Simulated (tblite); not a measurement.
## Run report: C₄H₈NOSi₂, geometry relaxation (part 2 of 2)

The same run, continued: C₄H₈NOSi₂, multiplicity 2, SMILES O=CC#C[SiH2]NC[SiH2]; GFN2-xTB geometry optimisation, gas phase (tblite 0.8.0). It belongs to a series of runs on one base structure; here: H removed from Si.

Geometry of the input (Å):
```
O  2.8527  0.1992  3.2327
C  3.1868  -0.4977  2.2869
C  2.3292  -0.7178  1.1711
C  1.5829  -0.8758  0.2246
Si 0.3978  -1.1072  -1.1780
N  -0.7662  0.1420  -1.1380
C  -1.7516  0.3178  -0.0712
Si -2.9574  1.6810  -0.4880
H  4.1725  -1.0134  2.2510
H  -0.3204  -2.3980  -1.0901
H  1.1024  -0.9879  -2.4802
H  -0.2673  1.0178  -1.2732
H  -2.3220  -0.6118  0.0922
H  -1.2498  0.5584  0.8752
H  -2.2363  2.9587  -0.7342
H  -3.7609  1.3436  -1.6922
```

**Trajectory as extended XYZ, continued**
```
16
Properties=species:S:1:pos:R:3:forces:R:3 step=68 energy=-624.34005
O     2.8667   -0.2696    3.4216   -0.0200   0.0190   0.0690
C     3.2001   -0.6270    2.3173    0.0170  -0.0230  -0.0170
C     2.3327   -0.8074    1.2060    0.0140   0.0060  -0.0020
C     1.6061   -0.9781    0.2502   -0.0200  -0.0240  -0.0210
Si    0.3789   -1.0860   -1.1422   -0.0020  -0.0010  -0.0090
N    -0.7280    0.2350   -1.1283    0.0460   0.0050   0.0130
C    -1.6474    0.4718   -0.0263   -0.0190   0.0120  -0.0210
Si   -3.0587    1.5749   -0.6530    0.0060   0.0350   0.0150
H     4.2592   -0.8540    2.0759    0.0260   0.0070  -0.0170
H    -0.4163   -2.2961   -0.9255    0.0000   0.0050  -0.0110
H     1.0868   -0.9955   -2.4177   -0.0110  -0.0080   0.0110
H    -0.4163    1.0981   -1.5487   -0.0100   0.0030   0.0160
H    -2.0006   -0.5011    0.3168   -0.0160  -0.0130  -0.0120
H    -1.1399    0.9360    0.8292    0.0210   0.0080  -0.0010
H    -2.6857    2.9876   -0.6811   -0.0180  -0.0150  -0.0150
H    -3.6451    1.1204   -1.9055   -0.0130  -0.0150   0.0020
16
Properties=species:S:1:pos:R:3:forces:R:3 step=73 energy=-624.34097
O     2.8678   -0.2994    3.4306    0.0080  -0.0160  -0.0170
C     3.2039   -0.6357    2.3194    0.0050   0.0140   0.0120
C     2.3370   -0.8109    1.2061   -0.0100  -0.0140  -0.0020
C     1.6078   -0.9868    0.2526    0.0100  -0.0040   0.0180
Si    0.3794   -1.0856   -1.1396   -0.0060   0.0020  -0.0020
N    -0.7188    0.2412   -1.1234   -0.0200  -0.0060  -0.0100
C    -1.6437    0.4821   -0.0272    0.0170   0.0070   0.0080
Si   -3.0646    1.5721   -0.6570   -0.0010  -0.0220  -0.0070
H     4.2665   -0.8409    2.0697    0.0030   0.0080   0.0040
H    -0.4288   -2.2874   -0.9231    0.0110   0.0010  -0.0100
H     1.0920   -1.0015   -2.4125   -0.0160  -0.0040   0.0030
H    -0.4231    1.1018   -1.5579    0.0320   0.0110   0.0000
H    -1.9921   -0.4903    0.3252    0.0020   0.0170  -0.0120
H    -1.1334    0.9577    0.8210   -0.0200  -0.0050   0.0140
H    -2.7176    2.9892   -0.6847   -0.0030   0.0150  -0.0160
H    -3.6399    1.1032   -1.9105   -0.0100  -0.0020   0.0160
16
Properties=species:S:1:pos:R:3:forces:R:3 step=78 energy=-624.34278
O     2.8699   -0.4049    3.4517   -0.0100  -0.0050   0.0110
C     3.2154   -0.6614    2.3226   -0.0070   0.0010  -0.0250
C     2.3486   -0.8259    1.2063   -0.0020  -0.0150   0.0090
C     1.6154   -0.9946    0.2542   -0.0210   0.0140  -0.0070
Si    0.3739   -1.0754   -1.1297    0.0030  -0.0030   0.0050
N    -0.7167    0.2591   -1.1121    0.0370   0.0180   0.0120
C    -1.6338    0.5168   -0.0142   -0.0210  -0.0050  -0.0210
Si   -3.0782    1.5551   -0.6746   -0.0080   0.0380  -0.0080
H     4.2859   -0.7918    2.0591    0.0080   0.0040  -0.0170
H    -0.4358   -2.2769   -0.9242   -0.0130  -0.0040   0.0230
H     1.0632   -1.0035   -2.4148    0.0210   0.0180  -0.0060
H    -0.4170    1.1149   -1.5549    0.0250  -0.0110   0.0070
H    -1.9719   -0.4498    0.3599    0.0250  -0.0180   0.0310
H    -1.1297    1.0229    0.8195   -0.0070  -0.0190   0.0020
H    -2.7792    2.9829   -0.7354    0.0020   0.0020  -0.0080
H    -3.6176    1.0414   -1.9249   -0.0310  -0.0150  -0.0060
16
Properties=species:S:1:pos:R:3:forces:R:3 step=83 energy=-624.34476
O     2.8692   -0.4993    3.4600    0.0030   0.0090  -0.0040
C     3.2242   -0.6803    2.3188    0.0040  -0.0400   0.0200
C     2.3603   -0.8417    1.2009   -0.0120  -0.0010  -0.0080
C     1.6208   -1.0055    0.2528   -0.0110   0.0130   0.0060
Si    0.3692   -1.0697   -1.1213    0.0010  -0.0100  -0.0260
N    -0.6997    0.2811   -1.0893   -0.0100  -0.0290   0.0050
C    -1.6315    0.5437   -0.0051    0.0130  -0.0030   0.0170
Si   -3.0875    1.5514   -0.6948    0.0110  -0.0520  -0.0110
H     4.2998   -0.7435    2.0499   -0.0070   0.0180  -0.0240
H    -0.4512   -2.2660   -0.9199   -0.0050   0.0180   0.0230
H     1.0510   -0.9978   -2.4123    0.0090   0.0160   0.0160
H    -0.3988    1.1293   -1.5438    0.0190   0.0210   0.0190
H    -1.9530   -0.4208    0.3904   -0.0150  -0.0120  -0.0330
H    -1.1400    1.0637    0.8272    0.0030   0.0440  -0.0120
H    -2.8243    2.9831   -0.7980    0.0200  -0.0020  -0.0060
H    -3.6161    0.9811   -1.9270   -0.0220   0.0120   0.0170
16
Properties=species:S:1:pos:R:3:forces:R:3 step=88 energy=-624.34747
O     2.8745   -0.5898    3.4647   -0.0010  -0.0310   0.0170
C     3.2325   -0.7089    2.3161   -0.0320   0.0530  -0.0090
C     2.3717   -0.8760    1.1967   -0.0040   0.0150   0.0290
C     1.6262   -1.0133    0.2493   -0.0090  -0.0350  -0.0260
Si    0.3664   -1.0621   -1.1172   -0.0110   0.0200   0.0240
N    -0.6825    0.3031   -1.0612   -0.0100   0.0170  -0.0250
C    -1.6301    0.5656    0.0088    0.0060   0.0020  -0.0270
Si   -3.0885    1.5406   -0.7189   -0.0120   0.0200   0.0100
H     4.3053   -0.6752    2.0379    0.0380  -0.0210  -0.0270
H    -0.4681   -2.2466   -0.9076   -0.0010   0.0080   0.0040
H     1.0267   -0.9738   -2.4177    0.0260  -0.0100   0.0130
H    -0.3634    1.1524   -1.5022   -0.0040   0.0120   0.0290
H    -1.9485   -0.3993    0.4047    0.0020  -0.0010   0.0070
H    -1.1592    1.1061    0.8394    0.0160   0.0030  -0.0020
H    -2.8361    2.9700   -0.8901    0.0230  -0.0470   0.0020
H    -3.6344    0.9163   -1.9141   -0.0280  -0.0060  -0.0180
16
Properties=species:S:1:pos:R:3:forces:R:3 step=92 energy=-624.34988
O     2.8748   -0.6341    3.4595    0.0340   0.0090   0.0120
C     3.2351   -0.7090    2.3076    0.0160  -0.0500   0.0070
C     2.3750   -0.8839    1.1900   -0.0090   0.0320  -0.0130
C     1.6276   -1.0333    0.2456    0.0260   0.0010   0.0370
Si    0.3624   -1.0576   -1.1131    0.0050   0.0120  -0.0070
N    -0.6718    0.3187   -1.0484   -0.0100   0.0210   0.0000
C    -1.6321    0.5726    0.0118   -0.0210  -0.0100   0.0080
Si   -3.0863    1.5397   -0.7321   -0.0540  -0.0140  -0.0020
H     4.3089   -0.6445    2.0275   -0.0400   0.0110   0.0000
H    -0.4841   -2.2327   -0.9014   -0.0100   0.0100  -0.0210
H     1.0376   -0.9626   -2.4060   -0.0070  -0.0180   0.0040
H    -0.3324    1.1764   -1.4555    0.0200   0.0180  -0.0110
H    -1.9560   -0.3958    0.3956    0.0190   0.0190   0.0300
H    -1.1748    1.1134    0.8518    0.0060  -0.0450  -0.0380
H    -2.8170    2.9564   -0.9522    0.0300   0.0000  -0.0080
H    -3.6744    0.8852   -1.8920   -0.0030   0.0040   0.0020
16
Properties=species:S:1:pos:R:3:forces:R:3 step=97 energy=-624.35199
O     2.8910   -0.6648    3.4660    0.0370  -0.0190  -0.0450
C     3.2386   -0.7187    2.3085   -0.0110   0.0180   0.0450
C     2.3729   -0.8906    1.1948   -0.0040   0.0050   0.0150
C     1.6283   -1.0435    0.2489   -0.0120   0.0230   0.0040
Si    0.3615   -1.0494   -1.1104    0.0000  -0.0050   0.0050
N    -0.6676    0.3320   -1.0476    0.0000  -0.0060   0.0000
C    -1.6370    0.5776    0.0077    0.0040  -0.0030   0.0050
Si   -3.0985    1.5346   -0.7391    0.0230   0.0060   0.0040
H     4.3054   -0.6186    2.0159   -0.0070  -0.0100   0.0040
H    -0.4957   -2.2169   -0.9020   -0.0100   0.0070  -0.0200
H     1.0376   -0.9604   -2.4027    0.0000  -0.0100   0.0000
H    -0.3036    1.1944   -1.4242   -0.0180   0.0060  -0.0080
H    -1.9556   -0.3893    0.3977    0.0130  -0.0190  -0.0090
H    -1.1789    1.1168    0.8460   -0.0150   0.0170   0.0080
H    -2.8002    2.9415   -0.9912    0.0030  -0.0140  -0.0110
H    -3.7058    0.8643   -1.8796   -0.0030   0.0030   0.0030
16
Properties=species:S:1:pos:R:3:forces:R:3 step=102 energy=-624.35368
O     2.9147   -0.7259    3.4725    0.0030  -0.0100  -0.0130
C     3.2453   -0.7292    2.3096    0.0050  -0.0080  -0.0090
C     2.3720   -0.8927    1.1994   -0.0010   0.0100   0.0200
C     1.6279   -1.0403    0.2519   -0.0200   0.0130   0.0160
Si    0.3571   -1.0371   -1.1043    0.0050   0.0120  -0.0100
N    -0.6610    0.3522   -1.0320    0.0060  -0.0030   0.0130
C    -1.6397    0.5839    0.0178    0.0100   0.0050  -0.0010
Si   -3.0991    1.5266   -0.7505   -0.0050  -0.0100  -0.0260
H     4.3050   -0.5887    2.0075   -0.0080  -0.0030  -0.0090
H    -0.5171   -2.1948   -0.9149   -0.0010  -0.0020   0.0090
H     1.0260   -0.9577   -2.4001    0.0180   0.0080  -0.0090
H    -0.2969    1.2196   -1.3971   -0.0070  -0.0160  -0.0090
H    -1.9431   -0.3898    0.4050   -0.0120   0.0400   0.0000
H    -1.1984    1.1370    0.8566    0.0010  -0.0250   0.0030
H    -2.7768    2.9160   -1.0656    0.0010  -0.0110   0.0040
H    -3.7236    0.8299   -1.8670    0.0050   0.0010   0.0190
16
Properties=species:S:1:pos:R:3:forces:R:3 step=107 energy=-624.35458
O     2.9308   -0.7494    3.4756    0.0130  -0.0100   0.0100
C     3.2493   -0.7354    2.3094   -0.0070   0.0120   0.0050
C     2.3648   -0.8854    1.2074   -0.0140  -0.0110  -0.0200
C     1.6131   -1.0333    0.2659    0.0090   0.0000   0.0080
Si    0.3577   -1.0357   -1.1040    0.0120   0.0020   0.0020
N    -0.6552    0.3562   -1.0324   -0.0130   0.0020  -0.0110
C    -1.6354    0.5912    0.0144   -0.0100   0.0000   0.0100
Si   -3.1019    1.5207   -0.7562    0.0140   0.0160   0.0210
H     4.3047   -0.5872    1.9970    0.0010  -0.0060  -0.0050
H    -0.5252   -2.1877   -0.9174    0.0090  -0.0080   0.0030
H     1.0421   -0.9644   -2.3940   -0.0060   0.0120   0.0200
H    -0.2929    1.2209   -1.4039   -0.0010   0.0090  -0.0130
H    -1.9377   -0.3797    0.4073   -0.0110   0.0000  -0.0030
H    -1.1970    1.1459    0.8535    0.0060   0.0000  -0.0100
H    -2.7895    2.9114   -1.0712    0.0020   0.0030  -0.0070
H    -3.7352    0.8207   -1.8627   -0.0020  -0.0210  -0.0110
16
Properties=species:S:1:pos:R:3:forces:R:3 step=112 energy=-624.35542
O     2.9532   -0.8109    3.4792    0.0090   0.0010  -0.0160
C     3.2539   -0.7490    2.3098    0.0240  -0.0140   0.0080
C     2.3626   -0.8894    1.2122   -0.0340   0.0020  -0.0290
C     1.6099   -1.0250    0.2694    0.0380  -0.0070   0.0380
Si    0.3539   -1.0218   -1.0981   -0.0330  -0.0110   0.0080
N    -0.6565    0.3720   -1.0199    0.0050  -0.0090  -0.0120
C    -1.6380    0.6040    0.0264   -0.0120   0.0140  -0.0360
Si   -3.1022    1.5141   -0.7695   -0.0220  -0.0010  -0.0170
H     4.3017   -0.5650    1.9873   -0.0170   0.0010   0.0100
H    -0.5284   -2.1764   -0.9186    0.0120   0.0070   0.0100
H     1.0280   -0.9474   -2.3911    0.0240   0.0170  -0.0100
H    -0.2931    1.2372   -1.3908   -0.0170  -0.0130   0.0070
H    -1.9386   -0.3654    0.4225    0.0010  -0.0190   0.0020
H    -1.2039    1.1652    0.8617    0.0070   0.0170   0.0140
H    -2.7750    2.8889   -1.1353   -0.0040   0.0080  -0.0070
H    -3.7351    0.7777   -1.8566    0.0200   0.0090   0.0320
16
Properties=species:S:1:pos:R:3:forces:R:3 step=117 energy=-624.35642
O     2.9876   -0.8838    3.4805    0.0000  -0.0100   0.0130
C     3.2649   -0.7704    2.3098   -0.0050   0.0140  -0.0210
C     2.3594   -0.8959    1.2212    0.0120  -0.0120   0.0090
C     1.6024   -1.0273    0.2819   -0.0040   0.0020  -0.0090
Si    0.3487   -1.0098   -1.0895    0.0220   0.0020   0.0050
N    -0.6544    0.3881   -1.0117   -0.0160  -0.0060  -0.0060
C    -1.6402    0.6257    0.0292    0.0010  -0.0150   0.0130
Si   -3.1087    1.5135   -0.7845    0.0120   0.0020   0.0240
H     4.2993   -0.5388    1.9772    0.0030  -0.0060   0.0020
H    -0.5377   -2.1608   -0.9163    0.0000  -0.0080   0.0040
H     1.0360   -0.9289   -2.3770    0.0000   0.0090   0.0130
H    -0.2932    1.2507   -1.3891   -0.0020   0.0020   0.0010
H    -1.9405   -0.3438    0.4286    0.0110   0.0160   0.0040
H    -1.2089    1.1914    0.8650   -0.0200   0.0000  -0.0320
H    -2.7856    2.8742   -1.2027   -0.0050   0.0030  -0.0100
H    -3.7366    0.7246   -1.8340   -0.0110   0.0070  -0.0100
16
Properties=species:S:1:pos:R:3:forces:R:3 step=122 energy=-624.35707
O     3.0089   -0.9093    3.4869   -0.0010   0.0000  -0.0170
C     3.2689   -0.7809    2.3136    0.0030  -0.0090   0.0100
C     2.3535   -0.9016    1.2333    0.0090   0.0050   0.0070
C     1.5950   -1.0206    0.2936    0.0030  -0.0050  -0.0020
Si    0.3495   -1.0073   -1.0843    0.0000  -0.0020   0.0000
N    -0.6621    0.3858   -1.0254    0.0020   0.0010   0.0030
C    -1.6373    0.6342    0.0226   -0.0040   0.0030   0.0020
Si   -3.1172    1.5091   -0.7831   -0.0020  -0.0030  -0.0030
H     4.2977   -0.5418    1.9688    0.0060   0.0010   0.0080
H    -0.5344   -2.1606   -0.9079    0.0070  -0.0010  -0.0050
H     1.0482   -0.9234   -2.3648    0.0000  -0.0010   0.0010
H    -0.3041    1.2455   -1.4129   -0.0040  -0.0010  -0.0050
H    -1.9264   -0.3298    0.4410   -0.0040   0.0000   0.0090
H    -1.2007    1.2164    0.8427    0.0020   0.0080   0.0020
H    -2.8175    2.8771   -1.1964    0.0000  -0.0050  -0.0020
H    -3.7296    0.7162   -1.8390   -0.0170   0.0090  -0.0070
16
Properties=species:S:1:pos:R:3:forces:R:3 step=126 energy=-624.35739
O     3.0213   -0.9456    3.4849    0.0070  -0.0030   0.0090
C     3.2750   -0.7914    2.3136    0.0070   0.0140  -0.0050
C     2.3535   -0.8967    1.2370    0.0130  -0.0160  -0.0150
C     1.5922   -1.0166    0.2996   -0.0010   0.0030  -0.0040
Si    0.3480   -1.0030   -1.0802    0.0090   0.0010   0.0150
N    -0.6642    0.3899   -1.0213    0.0020  -0.0040   0.0040
C    -1.6391    0.6435    0.0262    0.0050   0.0050  -0.0060
Si   -3.1219    1.5050   -0.7905   -0.0040   0.0030  -0.0060
H     4.3008   -0.5372    1.9681   -0.0130  -0.0080   0.0140
H    -0.5302   -2.1614   -0.9102   -0.0010   0.0060   0.0000
H     1.0513   -0.9175   -2.3578    0.0000   0.0040  -0.0070
H    -0.3084    1.2485   -1.4132    0.0000  -0.0050  -0.0080
H    -1.9222   -0.3174    0.4562   -0.0070   0.0090   0.0010
H    -1.2026    1.2374    0.8384   -0.0110   0.0020  -0.0030
H    -2.8258    2.8688   -1.2226    0.0020  -0.0180   0.0070
H    -3.7351    0.7026   -1.8396   -0.0080   0.0060   0.0050
16
Properties=species:S:1:pos:R:3:forces:R:3 step=131 energy=-624.35803
O     3.0393   -0.9973    3.4825    0.0080  -0.0030  -0.0160
C     3.2885   -0.8101    2.3145   -0.0120   0.0030   0.0230
C     2.3692   -0.9169    1.2362    0.0030   0.0020   0.0070
C     1.5979   -1.0239    0.3056    0.0060   0.0070   0.0000
Si    0.3503   -0.9937   -1.0697   -0.0060  -0.0060  -0.0190
N    -0.6615    0.3987   -1.0119   -0.0010   0.0010   0.0000
C    -1.6433    0.6598    0.0266   -0.0040   0.0040   0.0030
Si   -3.1314    1.4994   -0.8034   -0.0060   0.0000  -0.0030
H     4.3052   -0.5171    1.9767    0.0110  -0.0050   0.0020
H    -0.5327   -2.1493   -0.9074    0.0010  -0.0030   0.0030
H     1.0542   -0.8992   -2.3473   -0.0040  -0.0030   0.0020
H    -0.3097    1.2537   -1.4150   -0.0030  -0.0010   0.0010
H    -1.9235   -0.2952    0.4717    0.0090   0.0040  -0.0110
H    -1.2152    1.2696    0.8314   -0.0040   0.0030   0.0030
H    -2.8369    2.8502   -1.2718    0.0090   0.0100   0.0060
H    -3.7581    0.6802   -1.8302   -0.0080  -0.0130  -0.0010
16
Properties=species:S:1:pos:R:3:forces:R:3 step=136 energy=-624.35821
O     3.0602   -1.0340    3.4824   -0.0060  -0.0030   0.0080
C     3.2953   -0.8206    2.3165    0.0000  -0.0040  -0.0070
C     2.3688   -0.9192    1.2431   -0.0020   0.0060  -0.0060
C     1.5955   -1.0189    0.3130    0.0060   0.0020   0.0020
Si    0.3493   -0.9877   -1.0651    0.0020   0.0070   0.0040
N    -0.6621    0.4053   -1.0085    0.0030   0.0050  -0.0010
C    -1.6461    0.6702    0.0270   -0.0020  -0.0010  -0.0050
Si   -3.1368    1.4969   -0.8125    0.0000  -0.0030  -0.0020
H     4.3062   -0.5102    1.9754    0.0020  -0.0020  -0.0010
H    -0.5329   -2.1447   -0.9091    0.0010  -0.0010   0.0070
H     1.0571   -0.8907   -2.3401   -0.0010  -0.0030  -0.0030
H    -0.3107    1.2593   -1.4140    0.0010  -0.0020  -0.0030
H    -1.9218   -0.2830    0.4778   -0.0030  -0.0030  -0.0020
H    -1.2215    1.2874    0.8279   -0.0040   0.0030  -0.0020
H    -2.8368    2.8387   -1.3042    0.0020   0.0020   0.0040
H    -3.7713    0.6602   -1.8210    0.0000  -0.0030   0.0060
16
Properties=species:S:1:pos:R:3:forces:R:3 step=141 energy=-624.35835
O     3.0596   -1.0444    3.4818    0.0000  -0.0040   0.0090
C     3.2972   -0.8255    2.3174    0.0020   0.0050  -0.0010
C     2.3713   -0.9161    1.2430    0.0070  -0.0010   0.0020
C     1.5986   -1.0138    0.3126   -0.0020   0.0030  -0.0050
Si    0.3502   -0.9851   -1.0630    0.0000  -0.0030  -0.0040
N    -0.6622    0.4066   -1.0093   -0.0040  -0.0050  -0.0010
C    -1.6469    0.6735    0.0249   -0.0010   0.0020   0.0020
Si   -3.1400    1.4942   -0.8147    0.0000   0.0030   0.0050
H     4.3091   -0.5154    1.9790    0.0010  -0.0050   0.0030
H    -0.5282   -2.1447   -0.9012    0.0010   0.0060   0.0050
H     1.0559   -0.8905   -2.3393   -0.0010  -0.0030  -0.0040
H    -0.3161    1.2581   -1.4242   -0.0010   0.0050   0.0030
H    -1.9195   -0.2782    0.4810    0.0040   0.0010  -0.0030
H    -1.2249    1.2973    0.8222    0.0050  -0.0050   0.0010
H    -2.8404    2.8384   -1.2997   -0.0060   0.0010  -0.0050
H    -3.7713    0.6545   -1.8220   -0.0040  -0.0010  -0.0050
```

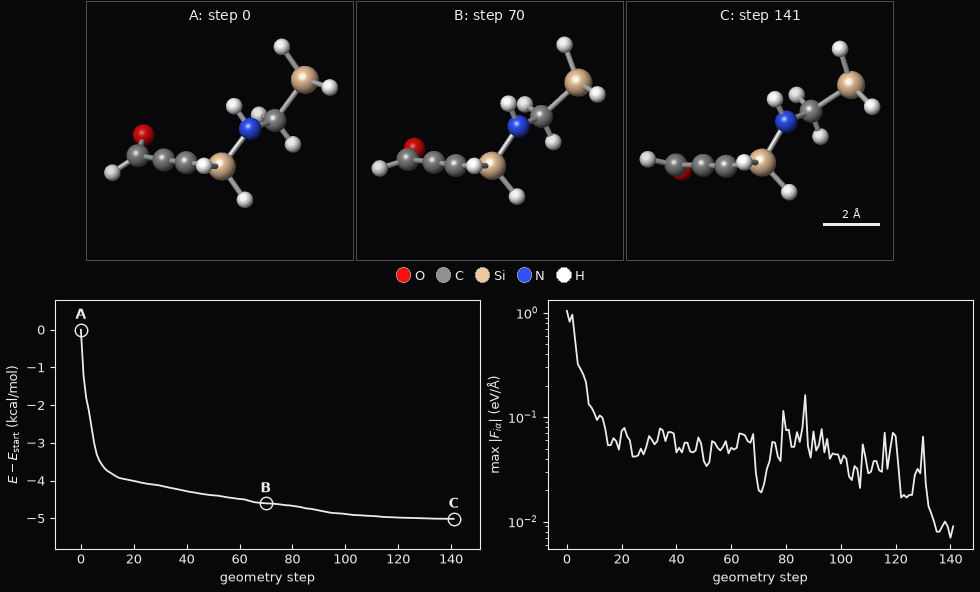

*Frames of the relaxation (ball-and-stick view, seen at a tilt) above the curves, on which the letters mark them (steps are counted from 0).*

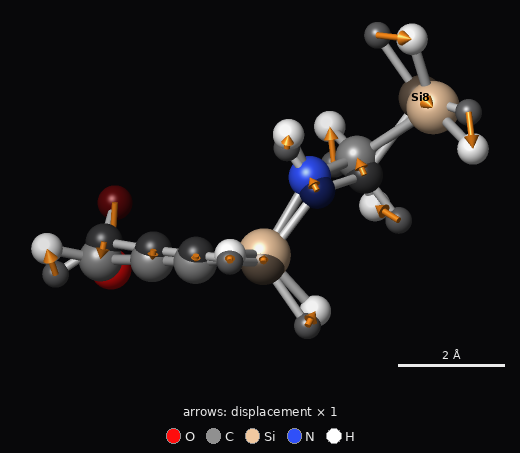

*Start (faint) and end (solid) with the displacements as orange arrows, at true length (ball-and-stick view, seen at a tilt). The two geometries are laid on each other by the best rigid fit.*

The energy falls by 5.01 kcal/mol in 141 geometry steps. Largest force component: 1 eV/Å at the start, 0.009 eV/Å at the end. The atom that moves furthest after the best rigid fit is O1 (1.29 Å). Largest moves by element: O 1.29 Å, H 0.84 Å, Si 0.43 Å, C 0.37 Å, N 0.32 Å. Among the contacts that change: C7–Si8 1.867 → 1.899 Å, Si5–H11 1.485 → 1.461 Å, Si5–H10 1.480 → 1.464 Å, Si5–N6 1.708 → 1.722 Å. Among the angles that change: Si5–N6–H12 107.0° → 117.9°, H10–Si5–H11 110.6° → 116.0°, H15–Si8–H16 108.8° → 113.0°. (Atoms are counted from 1 in the order of the input.)

**Results in brief**

- outcome: converged
- total energy: −624.3583 eV
- wall time: 1 s
- peak memory: 0.18 GiB

Hardware: one thread of Arm Neoverse V2. The host was shared with other jobs.
